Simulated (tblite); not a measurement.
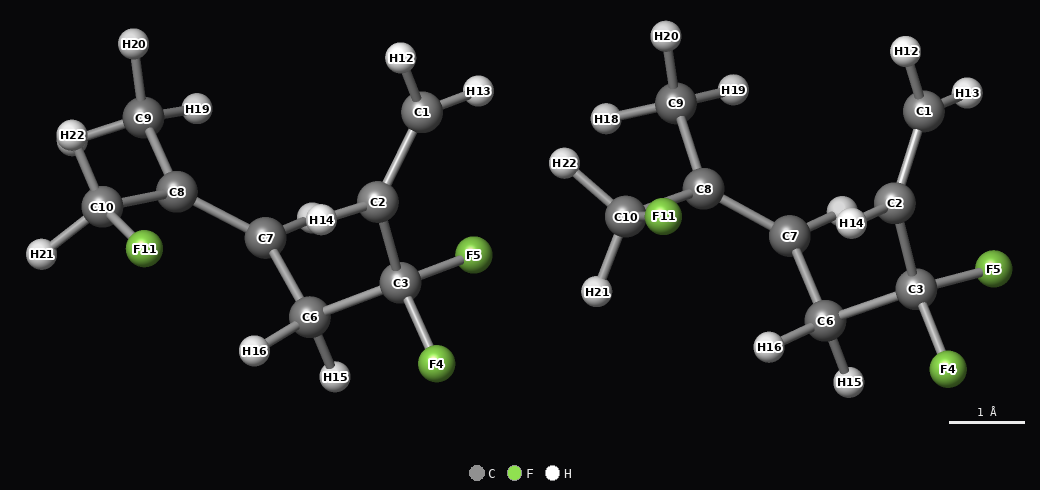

Two geometries of C$_{8}$H$_{11}$F$_{3}$, drawn at one scale. One is the start of a relaxation, the other its converged end. The picture is a ball-and-stick view, seen at a tilt.

The calculation used GFN2-xTB geometry optimisation, gas phase in tblite 0.8.0. 

**Which geometry has the lower energy?**

The right one is the relaxed one. Over 112 geometry steps the energy falls by 0.163 eV. An H atom moves most after the best rigid fit: 0.70 Å. Largest moves by element: H 0.70 Å, F 0.45 Å, C 0.43 Å. Some distances before and after: C–C 1.346 → 1.318 Å, C–F 1.362 → 1.379 Å, C–C 1.510 → 1.495 Å, C–C 1.550 → 1.536 Å. Among the angles between lasting bonds that change: C–C–H 118.3° → 122.9°, C–C–C 114.7° → 110.3°, C–C–C 126.6° → 123.1°. Groups turn about C–C by about 35°.

Run time: the GFN2-xTB geometry optimisation behind this (22 atoms in its input) took 0.65 s (wall time) on 2 threads of Intel Xeon Platinum 8581C, with a peak memory of 0.18 GiB. The host was shared with other jobs, which can slow a run.
